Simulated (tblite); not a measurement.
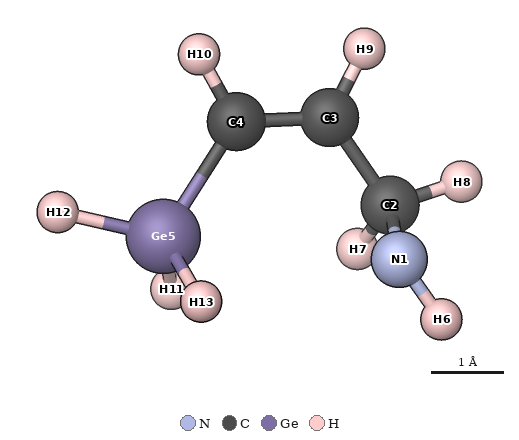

*The starting structure (ball-and-stick view, seen at a tilt; atoms are numbered from 1 in the order of the input). Sticks mark near contacts.*

Bond lengths as drawn: C–C 1.33 to 1.52 Å, C–Ge 1.92 Å, C–H 1.09 to 1.11 Å, C–N 1.46 Å, Ge–H 1.55 to 1.56 Å and H–N 1.06 Å.

# Geometry relaxation, with input and output: C$_{3}$H$_{8}$GeN (part 1 of 4)

The run: geometry relaxation of C$_{3}$H$_{8}$GeN, multiplicity 2. Method and program: GFN2-xTB geometry optimisation, gas phase (tblite 0.8.0).

It belongs to a series of runs on one base structure; here: H added to sp2 C.

### Log
```
step      E/eV     max force
  0    -413.48437    1.951
  1    -413.60370    0.688
  2    -413.64218    0.504
  3    -413.66118    0.574
  4    -413.67989    0.352
  5    -413.68622    0.222
  6    -413.69243    0.229
  7    -413.69717    0.251
  8    -413.70381    0.293
  9    -413.71065    0.273
 10    -413.71818    0.240
 11    -413.72531    0.255
 12    -413.73151    0.225
 13    -413.73642    0.201
 14    -413.74097    0.216
 15    -413.74675    0.268
 16    -413.75537    0.288
 17    -413.76629    0.312
 18    -413.77667    0.311
 19    -413.78421    0.280
 20    -413.78854    0.252
 21    -413.79113    0.573
 22    -413.80045    0.251
 23    -413.81146    0.174
 24    -413.82677    0.167
 25    -413.83215    0.223
 26    -413.83876    0.231
 27    -413.84698    0.234
 28    -413.85573    0.269
 29    -413.86295    0.259
 30    -413.87263    0.350
 31    -413.87922    0.346
 32    -413.89113    0.264
 33    -413.89736    0.213
 34    -413.90177    0.135
 35    -413.90432    0.148
 36    -413.90776    0.179
 37    -413.91237    0.171
 38    -413.91908    0.166
 39    -413.92360    0.166
 40    -413.92816    0.175
 41    -413.93374    0.200
 42    -413.94318    0.306
 43    -413.95587    0.360
 44    -413.96833    0.334
 45    -413.97653    0.314
 46    -413.97998    0.351
 47    -413.98674    0.280
 48    -413.99258    0.209
 49    -414.00062    0.216
 50    -414.00774    0.215
 51    -414.01662    0.239
 52    -414.02998    0.270
 53    -414.05000    0.360
 54    -414.05578    0.649
 55    -414.08197    0.325
 56    -414.09284    0.213
 57    -414.10122    0.213
 58    -414.10807    0.198
 59    -414.11874    0.195
 60    -414.12780    0.312
 61    -414.13551    0.279
 62    -414.14199    0.254
 63    -414.14847    0.220
 64    -414.15681    0.194
 65    -414.16359    0.260
 66    -414.17085    0.300
 67    -414.17919    0.312
 68    -414.18815    0.314
 69    -414.19719    0.380
 70    -414.20679    0.302
 71    -414.21302    0.196
 72    -414.21827    0.252
 73    -414.22252    0.188
 74    -414.22743    0.222
 75    -414.23028    0.218
 76    -414.23265    0.211
 77    -414.23413    0.122
 78    -414.23515    0.082
 79    -414.23584    0.061
 80    -414.23637    0.071
 81    -414.23669    0.047
 82    -414.23688    0.029
 83    -414.23698    0.022
 84    -414.23704    0.023
 85    -414.23710    0.020
 86    -414.23715    0.017
 87    -414.23719    0.018
 88    -414.23723    0.015
 89    -414.23726    0.017
 90    -414.23731    0.018
 91    -414.23735    0.018
 92    -414.23739    0.015
 93    -414.23741    0.013
 94    -414.23743    0.013
 95    -414.23746    0.018
 96    -414.23751    0.020
 97    -414.23755    0.016
 98    -414.23757    0.012
 99    -414.23758    0.013
100    -414.23760    0.014
101    -414.23762    0.014
102    -414.23765    0.010
103    -414.23766    0.005
```

### Trajectory as extended XYZ (Å, eV, eV/Å), 61 of the 104 frames kept, from step=0 to step=103
```
13
Properties=species:S:1:pos:R:3:forces:R:3 step=0 energy=-413.48437
N    -1.0212    1.5204    0.6437   -1.2470  -0.6800  -1.3370
C    -1.4360    0.2008    0.1913    0.9460   0.7180   1.3070
C    -0.5245   -0.8461    0.8161    0.1900  -0.0120  -0.5400
C     0.7544   -1.0017    0.4676   -0.5330  -0.4820   0.5360
Ge    1.6644    0.0551   -0.8459    0.3250   0.8360  -0.4260
H    -1.6729    2.2165    0.1894    0.8370  -0.6500   0.5740
H    -1.3917    0.1369   -0.9117   -0.0850   0.0300   0.1860
H    -2.4709    0.0111    0.5290    0.0540   0.0900  -0.2970
H    -0.9569   -1.5142    1.5553   -0.1130   0.2130  -0.0260
H     1.3221   -1.7946    0.9669   -0.1770   0.3060  -0.1310
H     0.9358   -0.0834   -2.2170    0.3770   0.1360   0.5470
H     3.1220   -0.4455   -0.9955   -0.6190   0.2270  -0.0030
H     1.6709    1.5452   -0.4068    0.0460  -0.7320  -0.3870
13
Properties=species:S:1:pos:R:3:forces:R:3 step=2 energy=-413.64218
N    -1.0467    1.4985    0.6101    0.4940   0.0620   0.0810
C    -1.4141    0.2175    0.2227   -0.2330  -0.3620  -0.1000
C    -0.5283   -0.8483    0.8075    0.4390  -0.0740  -0.0870
C     0.7500   -1.0115    0.4746   -0.3090   0.2410  -0.1520
Ge    1.6717    0.0786   -0.8555   -0.0670   0.0500   0.0680
H    -1.6540    2.2017    0.2024   -0.1040   0.0630  -0.0660
H    -1.3949    0.1373   -0.8995   -0.0540  -0.0570   0.3490
H    -2.4673    0.0134    0.5180    0.0440  -0.0150  -0.2080
H    -0.9611   -1.5050    1.5523   -0.1840   0.0920   0.0180
H     1.3174   -1.7876    0.9645    0.0280  -0.0740   0.0550
H     0.9497   -0.0780   -2.1977    0.2650   0.1350   0.3240
H     3.1002   -0.4371   -0.9960   -0.3820   0.1790  -0.0360
H     1.6730    1.5211   -0.4208    0.0630  -0.2400  -0.2450
13
Properties=species:S:1:pos:R:3:forces:R:3 step=3 energy=-413.66118
N    -1.0427    1.4947    0.6051    0.5330   0.1780   0.1170
C    -1.4140    0.2146    0.2267   -0.1790  -0.3450  -0.1430
C    -0.5233   -0.8502    0.8052   -0.1400  -0.0050   0.0970
C     0.7455   -1.0091    0.4725    0.2860   0.0730  -0.2050
Ge    1.6718    0.0842   -0.8561   -0.1350  -0.1340   0.1390
H    -1.6524    2.2001    0.2035   -0.1040   0.0350  -0.0500
H    -1.3965    0.1364   -0.8906   -0.0310  -0.0810   0.1990
H    -2.4655    0.0136    0.5121   -0.0610  -0.0550  -0.1240
H    -0.9649   -1.5013    1.5517   -0.1290   0.0740   0.0000
H     1.3170   -1.7876    0.9650   -0.0310   0.0290  -0.0220
H     0.9571   -0.0746   -2.1882    0.1970   0.1240   0.2050
H     3.0891   -0.4322   -0.9968   -0.2690   0.1380  -0.0390
H     1.6745    1.5119   -0.4279    0.0620  -0.0300  -0.1740
13
Properties=species:S:1:pos:R:3:forces:R:3 step=5 energy=-413.68622
N    -1.0203    1.4940    0.5981    0.1640  -0.0010  -0.1290
C    -1.4168    0.2042    0.2309    0.0310   0.1080   0.0480
C    -0.5216   -0.8533    0.8050   -0.0860  -0.0080   0.0420
C     0.7488   -1.0058    0.4650    0.0100  -0.0770   0.0630
Ge    1.6663    0.0852   -0.8507   -0.1150  -0.1120   0.1530
H    -1.6513    2.1962    0.2056    0.0710  -0.1120   0.0800
H    -1.3993    0.1314   -0.8745    0.0260  -0.0870  -0.1070
H    -2.4682    0.0113    0.5004   -0.1340  -0.0390   0.0160
H    -0.9749   -1.4940    1.5514   -0.0380  -0.0180   0.0320
H     1.3148   -1.7848    0.9638    0.0100   0.0430  -0.0430
H     0.9741   -0.0648   -2.1690    0.0190   0.0740  -0.0570
H     3.0647   -0.4207   -0.9995   -0.0080   0.0260  -0.0370
H     1.6793    1.5017   -0.4441    0.0490   0.2020  -0.0630
13
Properties=species:S:1:pos:R:3:forces:R:3 step=7 energy=-413.69717
N    -0.9965    1.4925    0.5857   -0.0110  -0.1090  -0.1960
C    -1.4176    0.2054    0.2348   -0.0010   0.0000   0.0070
C    -0.5243   -0.8558    0.8076   -0.0890   0.0000   0.0260
C     0.7466   -1.0085    0.4665   -0.1890  -0.0660   0.1510
Ge    1.6558    0.0800   -0.8376    0.0070   0.2150  -0.0030
H    -1.6462    2.1875    0.2121    0.1030  -0.0330   0.1020
H    -1.3987    0.1226   -0.8732    0.0370  -0.0540  -0.0370
H    -2.4775    0.0081    0.4957    0.0610   0.0700   0.0240
H    -0.9828   -1.4920    1.5539   -0.0180  -0.0490   0.0410
H     1.3154   -1.7820    0.9611    0.0610  -0.0620   0.0340
H     0.9835   -0.0546   -2.1639   -0.0510   0.0400  -0.0950
H     3.0525   -0.4133   -1.0035    0.0620  -0.0250  -0.0080
H     1.6852    1.5106   -0.4568    0.0290   0.0740  -0.0460
13
Properties=species:S:1:pos:R:3:forces:R:3 step=9 energy=-413.71065
N    -0.9619    1.4821    0.5542   -0.0260  -0.0990  -0.1230
C    -1.4202    0.2044    0.2376   -0.0500  -0.2050  -0.1250
C    -0.5373   -0.8604    0.8153   -0.0100  -0.0920   0.0400
C     0.7327   -1.0164    0.4789   -0.0270   0.0680   0.0160
Ge    1.6415    0.0888   -0.8203    0.0580   0.2270  -0.1400
H    -1.6323    2.1753    0.2284    0.0470   0.1340   0.0550
H    -1.3947    0.1057   -0.8740    0.0240  -0.0520   0.0550
H    -2.4854    0.0103    0.4918    0.1380   0.1670   0.0350
H    -0.9958   -1.4941    1.5611   -0.0790  -0.0850   0.0680
H     1.3206   -1.7833    0.9606   -0.0140  -0.0680   0.0790
H     0.9917   -0.0371   -2.1648   -0.0800   0.0180  -0.0180
H     3.0410   -0.4055   -1.0092    0.0110  -0.0280   0.0480
H     1.6957    1.5307   -0.4773    0.0070   0.0140   0.0100
13
Properties=species:S:1:pos:R:3:forces:R:3 step=10 energy=-413.71818
N    -0.9433    1.4731    0.5320   -0.0180  -0.0560  -0.0800
C    -1.4225    0.1994    0.2361   -0.0230  -0.2030  -0.1250
C    -0.5460   -0.8655    0.8211    0.0620  -0.1390   0.0230
C     0.7243   -1.0197    0.4872    0.1140   0.1180  -0.0660
Ge    1.6347    0.0999   -0.8139    0.0380   0.0980  -0.1420
H    -1.6225    2.1715    0.2398    0.0400   0.1550   0.0360
H    -1.3915    0.0943   -0.8741    0.0100  -0.0810   0.0350
H    -2.4865    0.0161    0.4911    0.0800   0.1700   0.0470
H    -1.0052   -1.4979    1.5672   -0.0960  -0.0860   0.0580
H     1.3232   -1.7857    0.9622   -0.0840  -0.0020   0.0620
H     0.9935   -0.0266   -2.1668   -0.0860   0.0140   0.0320
H     3.0355   -0.4021   -1.0112   -0.0370  -0.0130   0.0740
H     1.7020    1.5439   -0.4884    0.0000   0.0250   0.0450
13
Properties=species:S:1:pos:R:3:forces:R:3 step=12 energy=-413.73151
N    -0.9135    1.4538    0.4867    0.0240   0.0200  -0.0210
C    -1.4258    0.1822    0.2286    0.0500  -0.0030   0.0010
C    -0.5573   -0.8824    0.8315    0.1100  -0.0800  -0.0590
C     0.7159   -1.0197    0.4990    0.1750   0.1010  -0.1000
Ge    1.6244    0.1238   -0.8102   -0.0300  -0.1200  -0.0310
H    -1.6008    2.1720    0.2629    0.0750   0.0320   0.0130
H    -1.3853    0.0679   -0.8751   -0.0270  -0.1650  -0.0660
H    -2.4855    0.0362    0.4937   -0.0650   0.0830   0.0580
H    -1.0265   -1.5100    1.5806   -0.0120  -0.0340  -0.0550
H     1.3223   -1.7885    0.9683   -0.1090   0.1170   0.0130
H     0.9903   -0.0075   -2.1693   -0.0980   0.0090   0.0740
H     3.0243   -0.3972   -1.0098   -0.0870   0.0130   0.0900
H     1.7131    1.5697   -0.5045   -0.0060   0.0270   0.0820
13
Properties=species:S:1:pos:R:3:forces:R:3 step=14 energy=-413.74097
N    -0.8931    1.4407    0.4538    0.0710   0.0050  -0.0090
C    -1.4253    0.1695    0.2231    0.0100   0.1350   0.0300
C    -0.5576   -0.8982    0.8336   -0.0030   0.1050  -0.1010
C     0.7189   -1.0125    0.5012   -0.0300   0.0050  -0.0010
Ge    1.6167    0.1362   -0.8112   -0.0490  -0.0380   0.0700
H    -1.5802    2.1750    0.2795    0.0950  -0.0850  -0.0050
H    -1.3833    0.0383   -0.8788   -0.0650  -0.1710  -0.0340
H    -2.4865    0.0568    0.4994   -0.0210  -0.0060   0.0360
H    -1.0405   -1.5205    1.5847    0.1260   0.0140  -0.1750
H     1.3155   -1.7833    0.9744    0.0300   0.0970   0.0080
H     0.9802    0.0056   -2.1658   -0.1140  -0.0030   0.0440
H     3.0112   -0.3935   -1.0021   -0.0350  -0.0040   0.0610
H     1.7198    1.5864   -0.5094   -0.0150  -0.0540   0.0760
13
Properties=species:S:1:pos:R:3:forces:R:3 step=15 energy=-413.74675
N    -0.8797    1.4340    0.4362    0.0720  -0.0160  -0.0230
C    -1.4248    0.1657    0.2205   -0.0310   0.1390  -0.0110
C    -0.5566   -0.9044    0.8313   -0.0750   0.1860  -0.0910
C     0.7214   -1.0071    0.5009   -0.1490  -0.0420   0.0590
Ge    1.6111    0.1410   -0.8105   -0.0410   0.0660   0.0860
H    -1.5661    2.1749    0.2881    0.1000  -0.1090  -0.0150
H    -1.3844    0.0163   -0.8816   -0.0900  -0.1280   0.0320
H    -2.4877    0.0685    0.5038    0.0490  -0.0350   0.0170
H    -1.0447   -1.5260    1.5814    0.1710   0.0210  -0.2050
H     1.3116   -1.7769    0.9782    0.1190   0.0520   0.0180
H     0.9708    0.0126   -2.1615   -0.1170  -0.0110   0.0280
H     3.0019   -0.3914   -0.9954    0.0110  -0.0230   0.0350
H     1.7228    1.5934   -0.5091   -0.0190  -0.0990   0.0690
13
Properties=species:S:1:pos:R:3:forces:R:3 step=17 energy=-413.76629
N    -0.8307    1.4112    0.3756   -0.0220  -0.0550  -0.1090
C    -1.4254    0.1607    0.2082   -0.1030   0.0280  -0.1350
C    -0.5584   -0.9133    0.8183   -0.1360   0.2200   0.0090
C     0.7227   -0.9910    0.5028   -0.2600  -0.1000   0.1400
Ge    1.5896    0.1607   -0.8030    0.0020   0.2240   0.0510
H    -1.5114    2.1688    0.3150    0.1230  -0.0830  -0.0420
H    -1.3960   -0.0661   -0.8878   -0.1690   0.0850   0.1880
H    -2.4876    0.1062    0.5203    0.2010  -0.0730  -0.0400
H    -1.0474   -1.5441    1.5558    0.1160  -0.0170  -0.1460
H     1.3069   -1.7513    0.9926    0.2550  -0.0470   0.0340
H     0.9297    0.0349   -2.1442   -0.0810  -0.0160   0.0370
H     2.9723   -0.3867   -0.9698    0.0890  -0.0540  -0.0490
H     1.7313    1.6105   -0.5014   -0.0180  -0.1130   0.0610
13
Properties=species:S:1:pos:R:3:forces:R:3 step=19 energy=-413.78421
N    -0.7895    1.3886    0.3154   -0.1480   0.0010  -0.1540
C    -1.4304    0.1592    0.1914   -0.0040  -0.0560  -0.0630
C    -0.5681   -0.9102    0.8094    0.0310  -0.0160   0.0990
C     0.7137   -0.9834    0.5120    0.0410  -0.0110   0.0490
Ge    1.5702    0.1859   -0.7922    0.0150   0.0030   0.0240
H    -1.4569    2.1585    0.3359    0.1450  -0.0080  -0.0700
H    -1.4164   -0.1308   -0.8846   -0.2010   0.1880   0.0530
H    -2.4788    0.1333    0.5323    0.0760  -0.0470  -0.0220
H    -1.0452   -1.5613    1.5270   -0.0970  -0.0740   0.0130
H     1.3165   -1.7305    1.0057    0.1190  -0.0040  -0.0060
H     0.8905    0.0538   -2.1271   -0.0190   0.0020   0.0880
H     2.9516   -0.3852   -0.9518    0.0270  -0.0210  -0.0950
H     1.7383    1.6226   -0.4909    0.0150   0.0430   0.0850
13
Properties=species:S:1:pos:R:3:forces:R:3 step=21 energy=-413.79113
N    -0.7476    1.3586    0.2292   -0.5290   0.2160  -0.0380
C    -1.4369    0.1480    0.1711    0.2060   0.0990   0.1440
C    -0.5805   -0.9141    0.8141    0.2440  -0.2100   0.0600
C     0.7034   -0.9796    0.5310    0.3120   0.0740  -0.0170
Ge    1.5494    0.2183   -0.7764    0.0230  -0.2470   0.0460
H    -1.3902    2.1494    0.3580    0.3660  -0.2270  -0.1610
H    -1.4494   -0.1822   -0.8791   -0.1850   0.0750  -0.2390
H    -2.4657    0.1592    0.5417   -0.1320  -0.0060   0.0710
H    -1.0595   -1.5868    1.5074   -0.1920  -0.0390   0.0630
H     1.3366   -1.7138    1.0184   -0.1050   0.0960  -0.0590
H     0.8543    0.0790   -2.1058    0.0200   0.0220   0.1240
H     2.9311   -0.3833   -0.9450   -0.0830   0.0370  -0.1020
H     1.7506    1.6477   -0.4823    0.0560   0.1100   0.1090
13
Properties=species:S:1:pos:R:3:forces:R:3 step=22 energy=-413.80045
N    -0.7648    1.3668    0.2487   -0.1030   0.0470  -0.0980
C    -1.4346    0.1506    0.1761    0.0920   0.0110   0.1340
C    -0.5744   -0.9130    0.8143    0.1490  -0.1470   0.0210
C     0.7091   -0.9800    0.5271    0.2000   0.0600   0.0050
Ge    1.5564    0.2086   -0.7803    0.0250  -0.1460   0.0590
H    -1.4034    2.1526    0.3477    0.0990   0.0060  -0.1020
H    -1.4492   -0.1633   -0.8812   -0.1520   0.0570  -0.1920
H    -2.4671    0.1507    0.5400   -0.1310  -0.0310   0.0790
H    -1.0572   -1.5823    1.5106   -0.1370  -0.0240   0.0340
H     1.3348   -1.7170    1.0149   -0.0370   0.0530  -0.0300
H     0.8612    0.0711   -2.1076    0.0080   0.0210   0.0990
H     2.9377   -0.3851   -0.9494   -0.0590   0.0260  -0.0990
H     1.7472    1.6405   -0.4787    0.0440   0.0670   0.0900
```

Time and hardware: the GFN2-xTB geometry optimisation behind this (13 atoms in its input) needed 0.32 s (wall time) on one thread of AMD EPYC 9R45, with a peak memory of 0.18 GiB. The host was shared with other jobs, which can slow a run.
